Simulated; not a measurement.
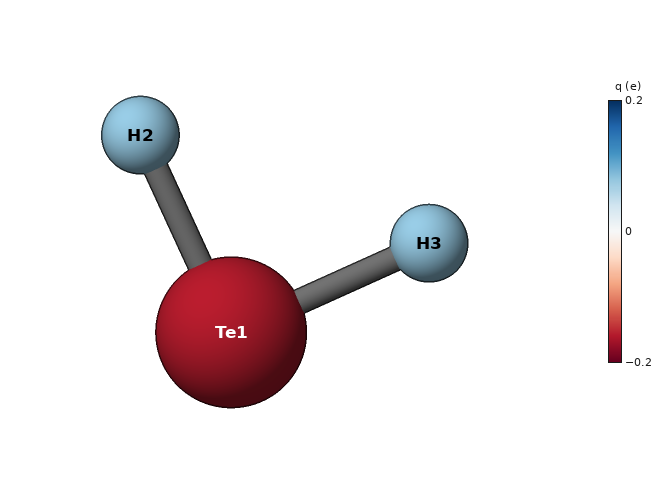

Atoms are coloured by their Mulliken charges. The computed structure is the end point of a PBE0-D4/def2-TZVP optimisation. No frequency run is at hand to confirm it as a minimum. Method: RKS PBE0-D4/def2-TZVP, core potentials on Te.

List the Mulliken charges.

```tsv
atom	value (e)
Te1	−0.16
H2	0.08
H3	0.08
```

Mulliken values depend strongly on the basis set and can even reverse the polarity of a bond.

Time and hardware: the PBE0-D4/def2-TZVP relaxation behind this (3 atoms in its input) took 1.7 s of wall time on 4 threads of Arm Neoverse V1. The host was shared with other jobs. The program was a development build.
